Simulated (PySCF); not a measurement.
## Electronic structure of C6H12Al2N2S2 ((Me2Al-mu-NCS)2) in real space

```xyz
24

Al    0.1273    1.2381   -0.7832
C    -0.5903    1.2178   -2.5964
C     0.9995    2.7372    0.1093
N    -1.1893    0.4138    0.4651
C    -2.2503    0.8112    0.9050
S    -3.6159    1.3223    1.4683
Al   -0.1413   -1.2517    0.7776
C     0.5801   -1.2268    2.5894
C    -1.0261   -2.7395   -0.1209
N     1.1769   -0.4245   -0.4688
C     2.2527   -0.8018   -0.8900
S     3.6363   -1.2876   -1.4313
H    -1.3791    1.9790   -2.7209
H     0.1914    1.4410   -3.3418
H    -1.0295    0.2420   -2.8592
H     1.8996    3.0644   -0.4378
H     0.3285    3.6100    0.1768
H     1.3112    2.4801    1.1346
H     1.3757   -1.9799    2.7185
H     1.0119   -0.2453    2.8437
H    -0.1989   -1.4493    3.3379
H    -1.9290   -3.0618    0.4242
H    -1.3356   -2.4708   -1.1439
H    -0.3636   -3.6182   -0.1960
```

Geometry: PBE0-D3(BJ)/def2-SVP.

Computed with PySCF, B3LYP/def2-SVPD, SCF density, gas phase.

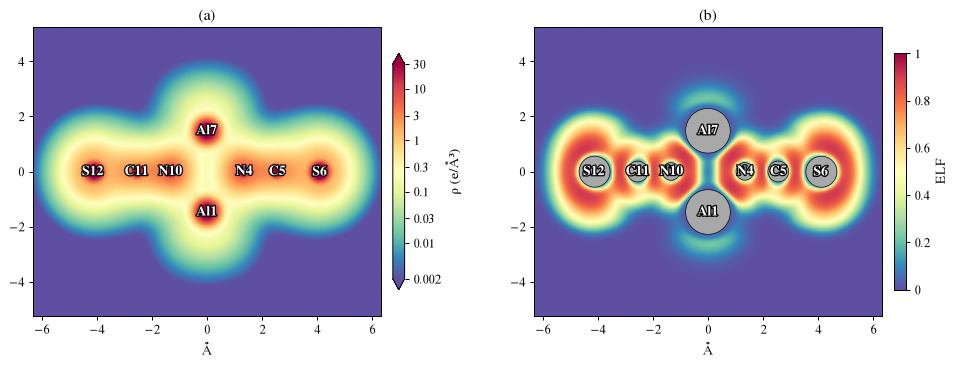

Figure 1. (a) total electron density; (b) ELF on the plane of atoms Al1, N4 and C5. Grey discs cover the atomic cores in the ELF map.

Describe what can be read from this map.

- The section cuts through Al, N, C and S sites.
- C–N (1.22 Å): ρ at the midpoint is about 3 e/Å³; the ELF peaks at about 0.90 between the atoms: a short, multiple covalent bond.
- C–S (1.56 Å): ρ at the midpoint is about 1.7 e/Å³; the ELF peaks at about 0.90 between the atoms; localised, covalent bonding.
- Al–N (1.99 Å): the density is about 0.5 e/Å³ at the midpoint; the ELF peaks at about 0.90 in the valence shell of N, 0.7 Å from its nucleus, and is about 0.65 at the midpoint.
- The ELF also peaks beside S12 and S6, away from the bonds: lone-pair regions.

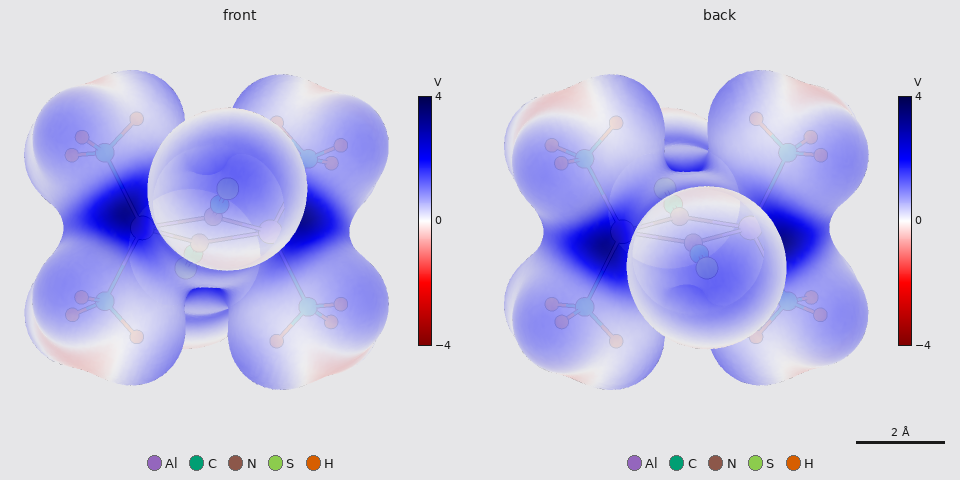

Figure 2. The molecular electrostatic potential painted on the density surface at 0.004 e/bohr³, seen from the front and from behind; the colour scale runs from red (negative) to blue (positive).

Describe the electrostatic potential map.

The most negative region (about −0.3 V) lies over C2, C3, C8 and C9, the most positive (about +3.0 V) over Al1 and Al7.

The TDDFT B3LYP/def2-SVPD run behind this (24 atoms in its input) took 79 s of wall time on 2 threads of Intel Xeon 6975P-C, with a peak memory of 2.2 GiB. The host was shared with other jobs, which can slow a run.
